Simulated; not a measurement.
# Barriers and T(E) in Si/MgBr2/Ca, part 2 of 5

Wanted: barrier heights, local density of states and T(E) for Si/MgBr2/Ca. The semiconductor is Si diamond(111), undoped, with its far face capped by hydrogen, and the metal is Ca fcc(111), with MgBr2 1T layers between them (two layers in the relaxed core). After relaxation the nearest pair at the metal is Ca–Br at 3.40 Å, along the normal. The common net has a side of 3.83 Å, which strains the semiconductor by -1.0 %, the layer between by +0.0 % and the metal by -1.9 %, against typed lattice constants near PBE's. The first steps treat the bulk crystals alone.

PBE+D3(BJ) DFT, plane waves, PAW files (the session's first sound run).

So far: The starting structure; The strained electrode, 6 atoms, electrode Si diamond(111).

## (3) Layer spacing of the electrode, 3 atoms, electrode Ca fcc(111)

System of this step: Ca. Symmetry: R-3m, No. 166, trigonal system. The conventional cell has a = 3.830 Å, b = 3.830 Å, c = 9.686 Å, α = 90.00°, β = 90.00°, γ = 120.00°. Ca has 12 Ca at 3.83 to 3.91 Å nearest.

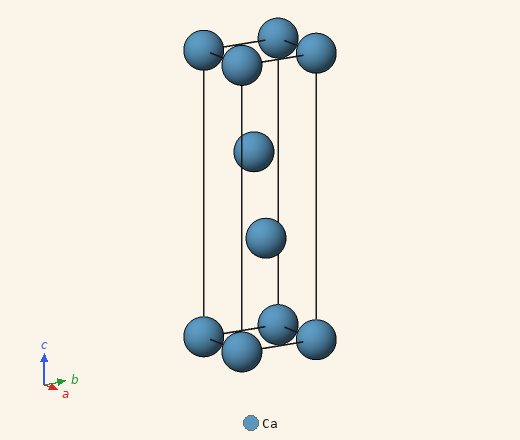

The cell of this step (calcium blue). Some periodic images of atoms are drawn too.

The electrode is held to the junction's net and relaxed along the normal; its spacing is used for the ideal lead layers.

Input file input.yaml:

```yaml
crystal:
  lattice:
    - [3.83, 0.0, 0.0]
    - [-1.915, 3.3168772965, 0.0]
    - [0.0, 0.0, 9.6864827778]
  atoms:
    - { symbol: Ca, position: [0.0, 0.0, 0.0] }
    - { symbol: Ca, position: [0.3333333333, 0.6666666667, 0.3333333333] }
    - { symbol: Ca, position: [0.6666666667, 0.3333333333, 0.6666666667] }
kpoints:
  mp_grid: { grid: [12, 12, 3] }
scf:
  occupations: { method: fermi_dirac, width: 0.1 }
  max_iter: 150
hamiltonian:
  xc: pbe
  dispersion: d3bj
relax:
  f_tol: 0.01
  max_steps: 40
  cell: { fix: [a, b, angles] }
```

On the command line:

```bash
$ dft run input.yaml --threads 4 --pin off --max-ram 16384MiB --backend cpu --events-out ev --progress --plain --runs-dir out
```

Numbers of over 12 decimals in the logs are rounded to 6 here.

What it wrote:

```text
[...]
Crystal: 3 atoms, lattice volume = 123.054 Å³
Basis set: ecut = 420 eV, 2397 PW (Γ), exchange–correlation on 54×54×144 points (8 copies of the dense FFT grid, shifted against one another)
Bands: 19, of which v1, the nominal top of the filled ones, is band 15 counted from 1 (14 counted from 0)
Symmetry: 36 space group operations
[...]
k-points: 50 of 432
[...]
SCF iter   1: F=—  HF=-5451.335552 eV  |F-HF|=—  |Δ(HF+E_count)|=         —  Δρ=7.71e-4  dr2=7.19e-4  ethr=1.77e-3  ⟨swp⟩=8.4  Hψ=11305  notcnv=0
automatic band count: the SCF goes on with 23 bands, as 19 were too few: the levels above may hold too much charge
[...]
SCF iter   2: F=—  HF=-5451.336806 eV  |F-HF|=—  |Δ(HF+E_count)|=   1.25e-3  Δρ=4.23e-4  dr2=1.96e-4  ethr=2.40e-6  ⟨swp⟩=2.8  Hψ=2353  notcnv=0
[...]
SCF iter   6: F=-5451.337026 eV  HF=-5451.337026 eV  |F-HF|=5.93e-9  |Δ(HF+E_count)|=   9.39e-9  Δρ=3.47e-6  dr2=2.92e-8  ethr=3.33e-10  ⟨swp⟩=4.0  Hψ=3054  notcnv=0
SCF 1 converged in 6 iterations: F = -5451.337026 eV  dr2 = 2.92e-8
[...]
relax step   1: F+E_penalty+E_count = -5451.33702635 eV  Δ(F+E_penalty+E_count) = +0.000e0 eV  max|allowed force component| = 5.837e-26 eV/Å  Δτ_max = 0.0000 Å  P = -0.374 GPa  Ω = 123.054 Å³  fix = [a, b, alpha, beta, gamma]  reactions: a +0.043, b +0.043 GPa  (6 SCF iters, dr2 threshold 1.00e-7 eV, accepted)
Crystal: 3 atoms, lattice volume = 121.289 Å³
Basis set: ecut = 420 eV, 2359 PW (Γ), exchange–correlation on 54×54×144 points (8 copies of the dense FFT grid, shifted against one another)
Bands: 23, of which v1, the nominal top of the filled ones, is band 15 counted from 1 (14 counted from 0)
[...]
SCF iter   4: F=-5451.347396 eV  HF=-5451.347396 eV  |F-HF|=2.16e-8  |Δ(HF+E_count)|=   2.15e-8  Δρ=9.09e-6  dr2=1.36e-7  ethr=1.00e-9  ⟨swp⟩=3.0  Hψ=3783  notcnv=0
SCF 2 converged in 4 iterations: F = -5451.347396 eV  dr2 = 1.36e-7
relax step   2: F+E_penalty+E_count = -5451.34739637 eV  Δ(F+E_penalty+E_count) = -1.037e-2 eV  max|allowed force component| = 1.711e-26 eV/Å  Δτ_max = 0.0000 Å  P = -0.128 GPa  Ω = 121.289 Å³  energy of the carried Pulay correction = +7.044e-5 eV  fix = [a, b, alpha, beta, gamma]  reactions: a +0.135, b +0.135 GPa  (4 SCF iters, dr2 threshold 3.00e-7 eV, accepted)
Crystal: 3 atoms, lattice volume = 119.193 Å³
Basis set: ecut = 420 eV, 2287 PW (Γ), exchange–correlation on 54×54×144 points (8 copies of the dense FFT grid, shifted against one another)
[...]
SCF iter   4: F=-5451.351418 eV  HF=-5451.351418 eV  |F-HF|=3.88e-8  |Δ(HF+E_count)|=   9.16e-8  Δρ=1.13e-5  dr2=1.93e-7  ethr=1.00e-9  ⟨swp⟩=3.0  Hψ=3900  notcnv=0
SCF 3 converged in 4 iterations: F = -5451.351418 eV  dr2 = 1.93e-7
relax step   3: F+E_penalty+E_count = -5451.35141750 eV  Δ(F+E_penalty+E_count) = -4.021e-3 eV  max|allowed force component| = 1.685e-26 eV/Å  Δτ_max = 0.0000 Å  P = +0.192 GPa  Ω = 119.193 Å³  energy of the carried Pulay correction = +1.554e-4 eV  fix = [a, b, alpha, beta, gamma]  reactions: a +0.255, b +0.255 GPa  (4 SCF iters, dr2 threshold 3.00e-7 eV, accepted)
[...]
relax step   4: F+E_penalty+E_count = -5451.35144827 eV  Δ(F+E_penalty+E_count) = -3.077e-5 eV  max|allowed force component| = 2.673e-27 eV/Å  Δτ_max = 0.0000 Å  P = +0.163 GPa  Ω = 119.371 Å³  energy of the carried Pulay correction = +1.481e-4 eV  fix = [a, b, alpha, beta, gamma]  reactions: a +0.244, b +0.244 GPa  (4 SCF iters, dr2 threshold 1.10e-8 eV, accepted)
Basis set: ecut = 420 eV, 2287 PW (Γ), exchange–correlation on 54×54×128 points (8 copies of the dense FFT grid, shifted against one another)
[...]
SCF iter   5: F=-5451.351306 eV  HF=-5451.351306 eV  |F-HF|=1.82e-12  |Δ(HF+E_count)|=  1.46e-11  Δρ=4.81e-8  dr2=3.00e-12  ethr=1.00e-12  ⟨swp⟩=5.2  Hψ=4195  notcnv=0
SCF 5 converged in 5 iterations: F = -5451.351306 eV  dr2 = 3.00e-12
relax step   5: F+E_penalty+E_count = -5451.35130598 eV  Δ(F+E_penalty+E_count) = +1.423e-4 eV  max|allowed force component| = 1.862e-27 eV/Å  Δτ_max = 0.0000 Å  P = +0.163 GPa  Ω = 119.371 Å³  fix = [a, b, alpha, beta, gamma]  reactions: a +0.244, b +0.244 GPa  stress off target by 1.25e-3 GPa on what of the cell is left free  SCF on the basis re-selected at this cell (its energy is not comparable with the rows above)  (5 SCF iters)
[...]
SCF converged after 5 iterations
Free energy (F): -5451.351306 eV
[...]
Internal energy: -5451.235700 eV  (E = F + TS)
E sigma→0 (E₀):  -5451.293503 eV
Entropy (-TS):   -0.115606 eV (-38.535 meV/atom)
Fermi energy:    5.371771 eV
[...]
--- Stress (GPa, compression-positive) ---
        0.243674      -0.000000      -0.000000
       -0.000000       0.243674      -0.000000
        0.000000      -0.000000       0.001252
  P = ⅓ Tr σ = 0.1629 GPa (1.629 kbar)
--- Relaxed structure (4 steps of the walk, 4 accepted, 1 SCFs on fresh bases) ---
[...]
cell:  # Å, volume = 119.3713 Å³
    - [3.830000, 0, 0]
    - [-1.915000, 3.316877, 0]
    - [0, 0, 9.396619]
  atoms:
    - { symbol: Ca, position: [0, 0, 0] }
    - { symbol: Ca, position: [0.333333, 0.666667, 0.333333] }
    - { symbol: Ca, position: [0.666667, 0.333333, 0.666667] }
```

Wall time 5.4 s (4 threads of Arm Neoverse V2, shared host); peak memory 0.45 GiB.

Relaxation path:

```
step  energy less that of the first step (eV)  largest force component (eV/Å)  pressure (GPa)  volume (Å³)
   1                                   0.0000                          0.0000           -0.37       123.05
   2                                  -0.0104                          0.0000           -0.13       121.29
   3                                  -0.0144                          0.0000            0.19       119.19
   4                                  -0.0144                          0.0000            0.16       119.37
  5*                                  -0.0143                          0.0000            0.16       119.37
```

Relaxation steps marked * repeat the geometry before them on a plane-wave basis chosen anew for their cell, so energy and pressure can jump there.

The run keeps the 36 symmetry operations that it works with, so distortions that break them were not tested.

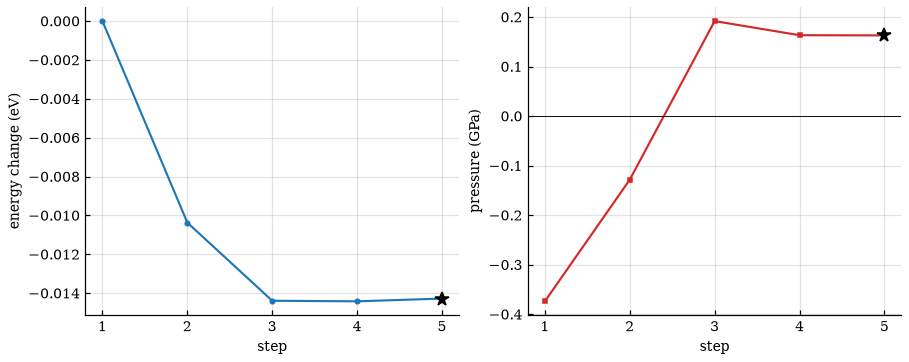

Energy and pressure along the relaxation. Stars mark steps on a basis chosen anew.

```
     cell as run  before  after  change
           a (Å)   3.830  3.830  +0.0 %
           b (Å)   3.830  3.830  +0.0 %
           c (Å)   9.686  9.397  -3.0 %
volume (Å³/atom)   41.02  39.79  -3.0 %
```

Final coordinates:

```cif
data_structure
_symmetry_space_group_name_H-M 'P 1'
_symmetry_Int_Tables_number 1
_cell_length_a 3.8300
_cell_length_b 3.8300
_cell_length_c 9.3966
_cell_angle_alpha 90.000
_cell_angle_beta 90.000
_cell_angle_gamma 120.000
_cell_volume 119.37
loop_
_atom_site_label
_atom_site_type_symbol
_atom_site_fract_x
_atom_site_fract_y
_atom_site_fract_z
_atom_site_occupancy
Ca1 Ca 0.00000 0.00000 0.00000 1
Ca2 Ca 0.33333 0.66667 0.33333 1
Ca3 Ca 0.66667 0.33333 0.66667 1
```

This step gave:

* free energy: -5451.3513 eV
* Fermi energy: 5.372 eV
* pressure: 0.1629 GPa

The cell shrank by 3.0 % in volume.

[end of part 2 of 5]

[Logs are printed without paths, hosts, clocks, repeated set-up lines and the standing remarks that a program may print on its own settings, such as how far it seeks lower states.]

[Hosts, paths, dates, database ids (printed as entryN), source tags and the programs' standing remarks are cut or masked in the printed files.]
